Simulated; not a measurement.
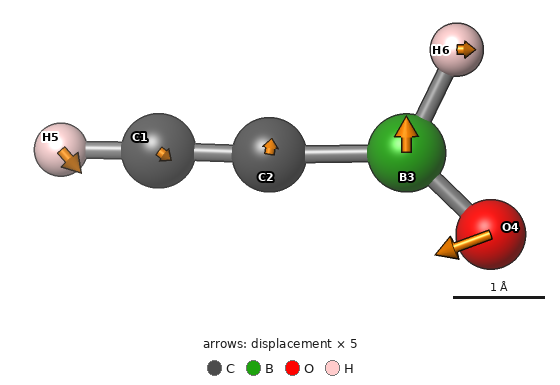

A relaxation of C2H2BO (multiplicity 2). The starting structure is drawn; orange arrows show the displacements, 5 times their true length. The two geometries are superimposed by the best rigid fit.

The picture is a ball-and-stick view, seen face on.



These are results of an electronic-structure code, UKS PBE0-D4/def2-TZVP, not measurements. (force threshold 0.005 eV/Å; at most 200 steps)

Describe the change and its energy.

Answer. After 7 accepted moves (8 points after the start) the energy has fallen by 0.079 eV. The largest force component goes from 1.8 to 0.001 eV/Å. The line search rejected the trial step at point 5 of the run, counted from 0. The atom that moves furthest after the best rigid fit is O4 (0.13 Å). Largest moves by element: O 0.13 Å, B 0.08 Å, H 0.07 Å, C 0.04 Å. Some distances before and after: B3–H6 1.268 → 1.215 Å, C1–C2 1.228 → 1.204 Å, C1–H5 1.083 → 1.066 Å, B3–O4 1.293 → 1.305 Å. Among the angles between lasting bonds that change: C2–B3–O4 135.2° → 125.5°, C2–B3–H6 117.0° → 122.4°, O4–B3–H6 107.7° → 112.1°. Cost: 30 s on 2 threads of Arm Neoverse V1, on a shared host.
